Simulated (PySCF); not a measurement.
**Single-point calculation of C$_{5}$H$_{8}$**

System: C$_{5}$H$_{8}$.
Method: SVWN5/cc-pVDZ, RKS (PySCF 2.14.0).

The geometry comes from this level: GFN2-xTB.

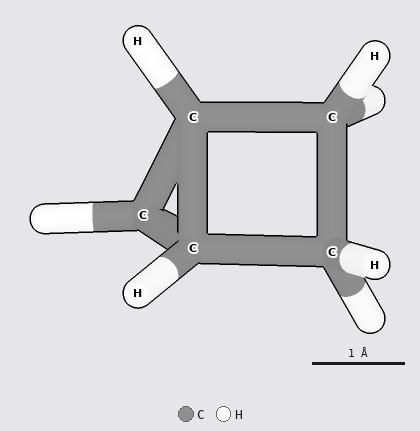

Figure 1. The structure (stick view, seen at a tilt). Bond lengths as drawn: C–C 1.50 to 1.54 Å and C–H 1.08 to 1.09 Å.

## Results in brief

```csv
quantity,value
outcome,converged
total energy,−193.445921 hartree
basis functions,110
HOMO,−6.17 eV
LUMO,1.12 eV
dipole moment,0.26 D
hardware,"1 thread of Arm Neoverse V1, 112 GiB of memory available, shared host"
wall time,27 s
peak memory,0.41 GiB
```

## Input (input.py)
```python
from pyscf import gto, dft

mol = gto.M(
    atom='''
C       -0.796310       0.698890      -0.638330
C       -0.913190      -0.792950      -0.259580
C        0.184790      -0.596630       0.777860
C        1.417120      -0.085710       0.099570
C        0.298850       0.859730       0.408160
H       -0.491130       0.908360      -1.663760
H       -1.696330       1.266450      -0.412860
H       -1.877630      -1.046960       0.174530
H       -0.680540      -1.505660      -1.050930
H        0.207840      -1.071270       1.745260
H        2.303310       0.000100       0.711110
H        1.616330      -0.361550      -0.926090
H        0.426890       1.727210       1.035060
''',
    max_memory=1860,
    verbose=3,
    basis='cc-pvdz',
)

mf = dft.RKS(mol, xc='svwn')
mf.conv_tol = 1e-10
mf.grids.level = 5
mf.kernel()
if not mf.converged:
    mf = mf.newton().run(mf.mo_coeff, mf.mo_occ)

etot = mf.e_tot
print('E = %.10f Eh' % etot)
```

Launch command:
```bash
OMP_NUM_THREADS=1 python input.py
```

## What the program printed
```
converged SCF energy = -193.445921082136
E = -193.4459210821 Eh
```

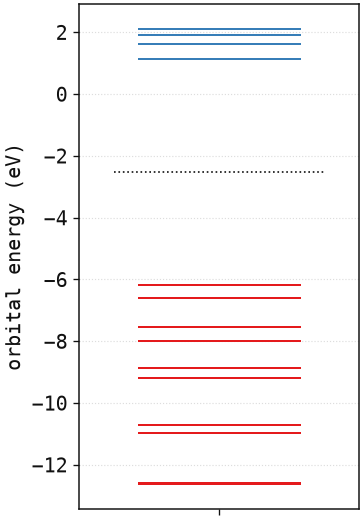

Figure 2. Orbital energies near the frontier; the dotted line parts filled from empty levels, and levels within 0.02 eV of each other stand side by side. Highest filled −6.17 eV, lowest empty 1.12 eV, 7.29 eV apart.
